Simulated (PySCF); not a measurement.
# Solver options tried on KBe, part 3 of 3

PySCF 2.14.0; each run moves one setting of the base script, with the edits that it forces. The steps go on from the part before.

### Step 6. Initial guess chk

Run 4 changes initial guess: minao → chk.

Input file input.py:

```python
from pyscf import gto, scf, mcscf

mol = gto.M(
    atom='K 0 0 0; Be 0 0 2.76',
    basis='sto-3g',
    charge=0,
    spin=1,
    verbose=4,
)
mf = scf.ROHF(mol)
mf.init_guess = 'chk'
mf.kernel()
mc = mcscf.CASSCF(mf, 6, 7)
mc.kernel()
mc.analyze()
mf.dip_moment()
print('orbital energies (hartree):', mf.mo_energy[..., max(0, mol.nelec[1]-3):mol.nelec[0]+3].round(4))
```

The run is started by

```
$ OMP_NUM_THREADS=1 python input.py
```

The log of the run:

```text
[... 22 set-up lines left out, the same as in an earlier log ...]
initial guess = chk
[... 14 set-up lines left out, the same as in an earlier log ...]
init E= -607.099686047075
  HOMO = 0.02939946000935  LUMO = 0.127654681083785  gap/eV = 2.67366
cycle= 1 E= -607.422794055955  delta_E= -0.323  |g|= 0.0451  |ddm|= 1.23
  HOMO = 0.0601376381236942  LUMO = 0.225016132503561  gap/eV = 4.48657
cycle= 2 E= -607.424661365604  delta_E= -0.00187  |g|= 0.0135  |ddm|= 0.152
  HOMO = 0.0586291271062146  LUMO = 0.234377289671374  gap/eV = 4.78235
cycle= 3 E= -607.425097705535  delta_E= -0.000436  |g|= 0.00771  |ddm|= 0.0572
  HOMO = 0.0596704897398843  LUMO = 0.240657455811433  gap/eV = 4.92491
cycle= 4 E= -607.425672319643  delta_E= -0.000575  |g|= 0.00543  |ddm|= 0.106
  HOMO = 0.063119444639245  LUMO = 0.246797492991597  gap/eV = 4.99813
cycle= 5 E= -607.42646845587  delta_E= -0.000796  |g|= 0.00366  |ddm|= 0.21
  HOMO = 0.0685211393827334  LUMO = 0.244131620568993  gap/eV = 4.77860
cycle= 6 E= -607.427100022608  delta_E= -0.000632  |g|= 0.00316  |ddm|= 0.265
  HOMO = 0.067540015633381  LUMO = 0.246812022374583  gap/eV = 4.87824
cycle= 7 E= -607.427048415168  delta_E= 5.16e-05  |g|= 0.00418  |ddm|= 0.0176
  HOMO = 0.0739794521973842  LUMO = 0.236191045380896  gap/eV = 4.41400
cycle= 8 E= -607.427101951291  delta_E= -5.35e-05  |g|= 0.00324  |ddm|= 0.275
  HOMO = 0.0697314449565922  LUMO = 0.236812894120808  gap/eV = 4.54652
cycle= 9 E= -607.427180453963  delta_E= -7.85e-05  |g|= 0.00189  |ddm|= 0.217
  HOMO = 0.0707193921634156  LUMO = 0.236670865593049  gap/eV = 4.51577
cycle= 10 E= -607.427233843802  delta_E= -5.34e-05  |g|= 0.000951  |ddm|= 0.0507
  HOMO = 0.0710805297643006  LUMO = 0.236465387636768  gap/eV = 4.50035
cycle= 11 E= -607.427244470588  delta_E= -1.06e-05  |g|= 0.000623  |ddm|= 0.0183
  HOMO = 0.0715495098492647  LUMO = 0.236361208778209  gap/eV = 4.48475
cycle= 12 E= -607.427251092188  delta_E= -6.62e-06  |g|= 7.26e-06  |ddm|= 0.0279
  HOMO = 0.0715620098151754  LUMO = 0.236369120360934  gap/eV = 4.48463
cycle= 13 E= -607.427251091917  delta_E= 2.72e-10  |g|= 6.05e-06  |ddm|= 0.000585
  HOMO = 0.0715621240169357  LUMO = 0.236362621070709  gap/eV = 4.48445
Extra cycle  E= -607.427251092188  delta_E= -2.71e-10  |g|= 5.4e-06  |ddm|= 6.69e-05
converged SCF energy = -607.427251092188

******** <class 'pyscf.mcscf.mc1step.CASSCF'> ********
CAS (4e+3e, 6o), ncore = 8, nvir = 4
max_cycle_macro = 50
max_cycle_micro = 4
conv_tol = 1e-07
conv_tol_grad = None
orbital rotation max_stepsize = 0.02
orbital rotation threshold for CI restart = 0.01
augmented hessian ah_max_cycle = 30
augmented hessian ah_conv_tol = 1e-12
augmented hessian ah_linear dependence = 1e-14
augmented hessian ah_level shift = 1e-08
augmented hessian ah_start_tol = 2.5
augmented hessian ah_start_cycle = 3
augmented hessian ah_grad_trust_region = 3
kf_trust_region = 3
kf_interval = 4
ci_response_space = 4
ci_grad_trust_region = 3
with_dep4 0
natorb = False
canonicalization = True
sorting_mo_energy = False
ao2mo_level = 2
internal_rotation = False
******** <class 'pyscf.fci.direct_spin1.FCISolver'> ********
max. cycles = 50
conv_tol = 1e-08
davidson only = False
linear dependence = 1e-12
level shift = 0.001
max iter space = 12
nroots = 1
pspace_size = 400
spin = None
CASCI E = -607.449337385758  S^2 = 0.7500000
Set conv_tol_grad to 0.000316228
macro iter   1 ( 21 JK    4 micro), CASSCF E = -607.458731138132  dE = -9.39375237e-03  S^2 = 0.7500000
               |grad[o]|=0.027  |grad[c]|=0.011  |ddm|=0.0834  |maxRot[o]|=0.228
macro iter   2 ( 21 JK    4 micro), CASSCF E = -607.460573207004  dE = -1.84206887e-03  S^2 = 0.7500000
               |grad[o]|=0.0173  |grad[c]|=0.00223  |ddm|=0.0125  |maxRot[o]|=0.145
macro iter   3 ( 21 JK    4 micro), CASSCF E = -607.461460001023  dE = -8.86794018e-04  S^2 = 0.7500000
               |grad[o]|=0.0109  |grad[c]|=0.00156  |ddm|=0.00416  |maxRot[o]|=0.149
macro iter   4 ( 21 JK    4 micro), CASSCF E = -607.461710709312  dE = -2.50708289e-04  S^2 = 0.7500000
               |grad[o]|=0.00552  |grad[c]|=0.00176  |ddm|=0.00175  |maxRot[o]|=  0.1
macro iter   5 (  7 JK    2 micro), CASSCF E = -607.461739304644  dE = -2.85953327e-05  S^2 = 0.7500000
               |grad[o]|=0.00297  |grad[c]|=0.00515  |ddm|=0.000411  |maxRot[o]|=0.0699
macro iter   6 ( 12 JK    3 micro), CASSCF E = -607.461726298155  dE =  1.30064891e-05  S^2 = 0.7500000
               |grad[o]|=0.00227  |grad[c]|=0.00464  |ddm|=0.00075  |maxRot[o]|=0.0513
macro iter   7 ( 17 JK    4 micro), CASSCF E = -607.461724675982  dE =  1.62217350e-06  S^2 = 0.7500000
               |grad[o]|=0.00287  |grad[c]|=0.00214  |ddm|=0.000206  |maxRot[o]|=0.0364
macro iter   8 ( 25 JK    4 micro), CASSCF E = -607.461732302858  dE = -7.62687614e-06  S^2 = 0.7500000
               |grad[o]|=0.00243  |grad[c]|=0.0002  |ddm|=8.42e-05  |maxRot[o]|=0.0195
macro iter   9 ( 17 JK    4 micro), CASSCF E = -607.461731725871  dE =  5.76987077e-07  S^2 = 0.7500000
               |grad[o]|=0.00217  |grad[c]|=0.00124  |ddm|=0.000179  |maxRot[o]|=0.0284
macro iter  10 ( 25 JK    4 micro), CASSCF E = -607.461737129577  dE = -5.40370593e-06  S^2 = 0.7500000
               |grad[o]|=0.00179  |grad[c]|=0.000185  |ddm|=7.28e-05  |maxRot[o]|=0.0164
macro iter  11 ( 17 JK    4 micro), CASSCF E = -607.461734347224  dE =  2.78235268e-06  S^2 = 0.7500000
               |grad[o]|=0.00161  |grad[c]|=0.0011  |ddm|=0.000139  |maxRot[o]|=0.0257
macro iter  12 ( 25 JK    4 micro), CASSCF E = -607.461737994335  dE = -3.64711116e-06  S^2 = 0.7500000
               |grad[o]|=0.00136  |grad[c]|=0.000222  |ddm|=6.93e-05  |maxRot[o]|=0.0102
macro iter  13 (  7 JK    2 micro), CASSCF E = -607.461743590201  dE = -5.59586624e-06  S^2 = 0.7500000
               |grad[o]|=0.00123  |grad[c]|=0.00028  |ddm|=9.01e-05  |maxRot[o]|=0.021
macro iter  14 (  7 JK    2 micro), CASSCF E = -607.461752730680  dE = -9.14047848e-06  S^2 = 0.7500000
               |grad[o]|=0.0011  |grad[c]|=0.0011  |ddm|=0.000134  |maxRot[o]|=0.0383
macro iter  15 (  7 JK    2 micro), CASSCF E = -607.461765457290  dE = -1.27266097e-05  S^2 = 0.7500000
               |grad[o]|=0.000945  |grad[c]|=0.0023  |ddm|=0.000195  |maxRot[o]|=0.0518
macro iter  16 (  7 JK    2 micro), CASSCF E = -607.461777026589  dE = -1.15692999e-05  S^2 = 0.7500000
               |grad[o]|=0.0008  |grad[c]|=0.00379  |ddm|=0.000182  |maxRot[o]|=0.0602
macro iter  17 (  7 JK    2 micro), CASSCF E = -607.461786963895  dE = -9.93730544e-06  S^2 = 0.7500000
               |grad[o]|=0.000692  |grad[c]|=0.00477  |ddm|=0.000174  |maxRot[o]|=0.0649
macro iter  18 (  7 JK    2 micro), CASSCF E = -607.461794814086  dE = -7.85019074e-06  S^2 = 0.7500000
               |grad[o]|=0.000596  |grad[c]|=0.00537  |ddm|=0.000195  |maxRot[o]|=0.0674
macro iter  19 (  7 JK    2 micro), CASSCF E = -607.461800231734  dE = -5.41764848e-06  S^2 = 0.7500000
               |grad[o]|=0.000467  |grad[c]|=0.00578  |ddm|=0.000216  |maxRot[o]|=0.0686
macro iter  20 (  7 JK    2 micro), CASSCF E = -607.461802872299  dE = -2.64056473e-06  S^2 = 0.7500000
               |grad[o]|=0.000293  |grad[c]|=0.00616  |ddm|=0.000226  |maxRot[o]|=0.0693
macro iter  21 (  3 JK    1 micro), CASSCF E = -607.461803066584  dE = -1.94285008e-07  S^2 = 0.7500000
               |grad[o]|=8.46e-05  |grad[c]|=0.000572  |ddm|=0.000119  |maxRot[o]|=0.0199
macro iter  22 (  1 JK    1 micro), CASSCF E = -607.461803066765  dE = -1.81330506e-10  S^2 = 0.7500000
               |grad[o]|=1.51e-05  |grad[c]|=7.18e-06  |ddm|=3.18e-05  |maxRot[o]|=    0
1-step CASSCF converged in  22 macro (289 JK  63 micro) steps
CASSCF canonicalization
Density matrix diagonal elements [1.99994262 1.99973613 1.86067483 0.95445744 0.10710939 0.07807959]
CASSCF energy = -607.461803066765
CASCI E = -607.461803066765  E(CI) = -11.6131165123496  S^2 = 0.7500000
Natural occ [1.99994368 1.99982176 1.86748467 0.9922171  0.07807852 0.06245426]
Natural orbital (expansion on meta-Lowdin AOs) in CAS space
               #1        #2        #3        #4        #5
0 K 1s           0.00000  -0.00029  -0.00118   0.00154  -0.00000
0 K 2s           0.00000  -0.00207  -0.00674   0.00354  -0.00000
0 K 3s           0.00000  -0.00977  -0.01718   0.01850  -0.00000
0 K 4s           0.00000  -0.00586   0.42197  -0.80021   0.00000
0 K 2px         -0.00431   0.00000   0.00000  -0.00000  -0.00024
0 K 2py         -0.00792   0.00000   0.00000  -0.00000  -0.00052
0 K 2pz          0.00000  -0.00997  -0.00116  -0.00051   0.00000
0 K 3px          0.41825  -0.00000  -0.00000   0.00000  -0.00089
0 K 3py          0.90763  -0.00000  -0.00000   0.00000  -0.00193
0 K 3pz          0.00000   0.97717  -0.00281   0.00328   0.00000
0 K 4px          0.01448  -0.00000   0.00000  -0.00000   0.04460
0 K 4py          0.03142  -0.00000   0.00000  -0.00000   0.09736
0 K 4pz         -0.00000   0.03764   0.05370  -0.08077  -0.00000
1 Be 1s          0.00000   0.20831   0.00752  -0.00380   0.00000
1 Be 2s          0.00000   0.00084   0.90222   0.41182  -0.00000
1 Be 2px        -0.00067  -0.00000   0.00000  -0.00000   0.41426
1 Be 2py        -0.00145  -0.00000  -0.00000  -0.00000   0.90383
1 Be 2pz        -0.00000  -0.00989  -0.06815   0.42797   0.00000
               #6
0 K 1s          -0.00073
0 K 2s           0.00169
0 K 3s          -0.00527
0 K 4s           0.42529
0 K 2px          0.00000
0 K 2py          0.00000
0 K 2pz          0.00079
0 K 3px         -0.00000
0 K 3py         -0.00000
0 K 3pz          0.01803
0 K 4px          0.00000
0 K 4py          0.00000
0 K 4pz         -0.19122
1 Be 1s          0.00382
1 Be 2s         -0.12141
1 Be 2px        -0.00000
1 Be 2py        -0.00000
1 Be 2pz         0.87605
<mo_coeff-mcscf|mo_coeff-hf>  1      1        1.00000000
<mo_coeff-mcscf|mo_coeff-hf>  2      2        0.99999717
<mo_coeff-mcscf|mo_coeff-hf>  3      3        0.99816641
<mo_coeff-mcscf|mo_coeff-hf>  4      4        0.99816028
<mo_coeff-mcscf|mo_coeff-hf>  5      5        0.99998654
<mo_coeff-mcscf|mo_coeff-hf>  6      6        0.97722433
<mo_coeff-mcscf|mo_coeff-hf>  7      7        0.99927532
<mo_coeff-mcscf|mo_coeff-hf>  8      8        0.83086649
<mo_coeff-mcscf|mo_coeff-hf>  8      9       -0.55646990
<mo_coeff-mcscf|mo_coeff-hf>  9      8        0.55646660
<mo_coeff-mcscf|mo_coeff-hf>  9      9        0.83086156
<mo_coeff-mcscf|mo_coeff-hf>  10     10       0.97662247
<mo_coeff-mcscf|mo_coeff-hf>  11     11       0.99943217
<mo_coeff-mcscf|mo_coeff-hf>  12     12       0.99917099
<mo_coeff-mcscf|mo_coeff-hf>  13     13       0.91525376
<mo_coeff-mcscf|mo_coeff-hf>  13     18       0.40276229
<mo_coeff-mcscf|mo_coeff-hf>  14     14       0.69195867
<mo_coeff-mcscf|mo_coeff-hf>  14     15       0.59920750
<mo_coeff-mcscf|mo_coeff-hf>  15     14      -0.65054107
<mo_coeff-mcscf|mo_coeff-hf>  15     15       0.75123397
<mo_coeff-mcscf|mo_coeff-hf>  16     16       0.73044817
<mo_coeff-mcscf|mo_coeff-hf>  16     17       0.55163465
<mo_coeff-mcscf|mo_coeff-hf>  17     16      -0.59889324
<mo_coeff-mcscf|mo_coeff-hf>  17     17       0.79302156
<mo_coeff-mcscf|mo_coeff-hf>  18     13      -0.40271764
<mo_coeff-mcscf|mo_coeff-hf>  18     18       0.91396350
** Largest CI components **
  [alpha occ-orbitals] [beta occ-orbitals]            CI coefficient
  [0 1 2 3]            [0 1 2]                        -0.931722444965
  [0 1 2 4]            [0 1 2]                         0.180798359500
  [0 1 2 4]            [0 1 3]                         0.163104434269
  [0 1 3 4]            [0 1 2]                         0.100407113548
  [0 1 3 4]            [0 1 4]                        -0.108011209832
  [0 1 2 5]            [0 1 5]                         0.110245222498
  [0 1 3 5]            [0 1 5]                        -0.153547118355
 ** Mulliken pop on meta-lowdin orthogonal AOs  **
 ** Mulliken pop  **
pop of  0 K 1s            2.00000
pop of  0 K 2s            1.99995
pop of  0 K 3s            1.99954
pop of  0 K 4s            0.98057
pop of  0 K 2px           1.99997
pop of  0 K 2py           1.99997
pop of  0 K 2pz           1.99995
pop of  0 K 3px           1.99759
pop of  0 K 3py           1.99756
pop of  0 K 3pz           1.99651
pop of  0 K 4px           0.00257
pop of  0 K 4py           0.00315
pop of  0 K 4pz           0.01741
pop of  1 Be 1s           1.99988
pop of  1 Be 2s           1.68955
pop of  1 Be 2px          0.01341
pop of  1 Be 2py          0.06379
pop of  1 Be 2pz          0.23863
 ** Mulliken atomic charges  **
charge of    0K =      0.00525
charge of    1Be =     -0.00525
Mulliken spin population analysis on meta-Lowdin AOs:
 ** Mulliken pop on meta-lowdin orthogonal AOs  **
 ** Mulliken pop  **
pop of  0 K 1s            0.00000
pop of  0 K 2s            0.00001
pop of  0 K 3s            0.00039
pop of  0 K 4s            0.70158
pop of  0 K 2px           0.00000
pop of  0 K 2py           0.00000
pop of  0 K 2pz           0.00000
pop of  0 K 3px           0.00000
pop of  0 K 3py           0.00001
pop of  0 K 3pz          -0.00015
pop of  0 K 4px           0.00000
pop of  0 K 4py           0.00000
pop of  0 K 4pz           0.00426
pop of  1 Be 1s           0.00002
pop of  1 Be 2s           0.11985
pop of  1 Be 2px         -0.00000
pop of  1 Be 2py         -0.00000
pop of  1 Be 2pz          0.17402
 ** Mulliken atomic charges  **
charge of    0K =     18.29389
charge of    1Be =      3.70611
spop of 0 K 1s          0.00000
spop of 0 K 2s          0.00001
spop of 0 K 3s          0.00039
spop of 0 K 4s          0.70158
spop of 0 K 2px         0.00000
spop of 0 K 2py         0.00000
spop of 0 K 2pz         0.00000
spop of 0 K 3px         0.00000
spop of 0 K 3py         0.00001
spop of 0 K 3pz        -0.00015
spop of 0 K 4px         0.00000
spop of 0 K 4py         0.00000
spop of 0 K 4pz         0.00426
spop of 1 Be 1s         0.00002
spop of 1 Be 2s         0.11985
spop of 1 Be 2px       -0.00000
spop of 1 Be 2py       -0.00000
spop of 1 Be 2pz        0.17402
Mulliken atomic spins:
spin of  0K =      0.70611
spin of  1Be =      0.29389
Dipole moment(X, Y, Z, Debye): -0.00000,  0.00000, -4.63012
orbital energies (hartree): [-0.8758 -0.8746 -0.1932  0.0716  0.2364  0.2631  0.2631]
```

Wall time 3.9 s (1 thread of Intel Xeon Platinum 8259CL at 2.50GHz, shared host).

Result: E(SCF) = -607.427251 Eh (no change), 13 cycles, E(CAS) − E(SCF) = -0.03455 Eh, μ = 4.63 D (of the SCF density).

Natural occupations of the active orbitals: 2.00, 2.00, 1.87, 0.99, 0.08, 0.06. 1 lie more than 0.1 from a whole number, so several configurations matter.

### Step 7. Comparison

The summary covers parts 1 to 3.

| run | E(SCF) (hartree) | from base (eV) | cycles | SCF dipole (D) | after the SCF |
| --- | --- | --- | --- | --- | --- |
| base | -607.427251 | 0 | 13 | 4.63 | CASSCF correlation -0.940 eV |
| second-order solver on | -607.427251 | 0.0000 | 9 macro | 4.63 | CASSCF correlation -0.940 eV |
| initial guess atom | -607.427251 | 0.0000 | 15 | 4.63 | CASSCF correlation -0.940 eV |
| smearing width 0.01 hartree (poor choice) | -607.363882 | not comparable | 7 | 2.37 | n/a |
| initial guess chk | -607.427251 | 0.0000 | 13 | 4.63 | CASSCF correlation -0.940 eV |

Wall time on 1 thread of Intel Xeon Platinum 8259CL at 2.50GHz, shared host, start-up included: base 4.1 s; second-order solver on 2.5 s; initial guess atom 2.6 s; smearing width 0.01 hartree (poor choice) 1 s; initial guess chk 3.9 s.

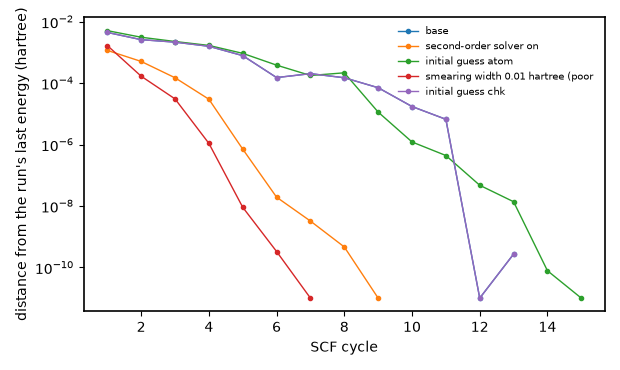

How each run approaches its own final energy.

With second-order solver on or initial guess atom or initial guess chk the SCF ends at the base energy. PySCF falls back to minao for a guess that it doesn't know or can't read, so that run repeats the base. With initial guess atom, initial guess chk the path hardly changes: 13 to 15 cycles against 13. Rows marked «poor choice» come from settings spoiled on purpose.
